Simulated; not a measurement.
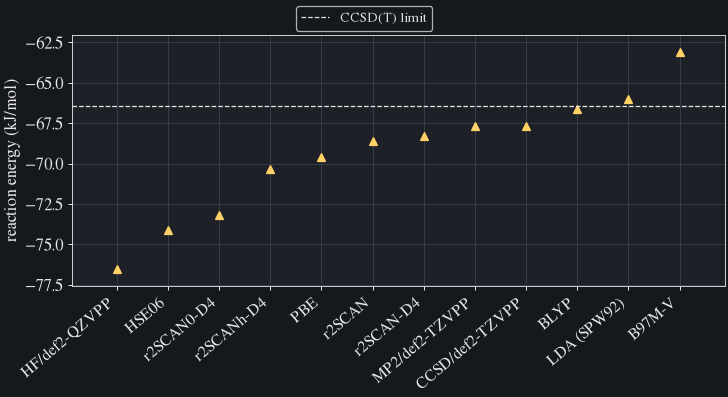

Electronic reaction energy of CH₄BGaO ([GaH2][CH]1BO1) + AsH₃ ([AsH3]) → GaAsH₄ ([GaH2][AsH2]) + CH₃BO (B1CO1) (SMILES in brackets) at several levels (functionals in def2-TZVPP unless a basis is named), isolated molecules at PBE0-D4 triple-zeta geometries, minima by their frequencies, no zero-point or thermal terms. The line is frozen-core CCSD(T) at the basis limit (MP2 extrapolated from triple and quadruple zeta, plus CCSD(T) less MP2 in a smaller set). No dispersion term is added to HSE06, PBE, r2SCAN and BLYP. The distance of MP2/def2-TZVPP and CCSD/def2-TZVPP to the limit includes basis error.

Question: Which level comes closest to the line (CCSD(T) limit), and which misses most?

Answer: Closest BLYP (−66.6 kJ/mol), against −66.5 kJ/mol; farthest HF/def2-QZVPP (−76.5 kJ/mol).

Question: What do zero-point energy and temperature add?

Answer: Zero-point change 10.1 kJ/mol; at 298.15 K and 1 bar the CCSD(T) limit plus thermal terms gives an enthalpy of reaction of −57.3 and a free energy of −61.3 kJ/mol (harmonic PBE0-D4 modes, ideal gas).

Caveats: no scalar relativity up to krypton; outer-core shells are correlated without core-valence functions, which makes the correlated values less sure.
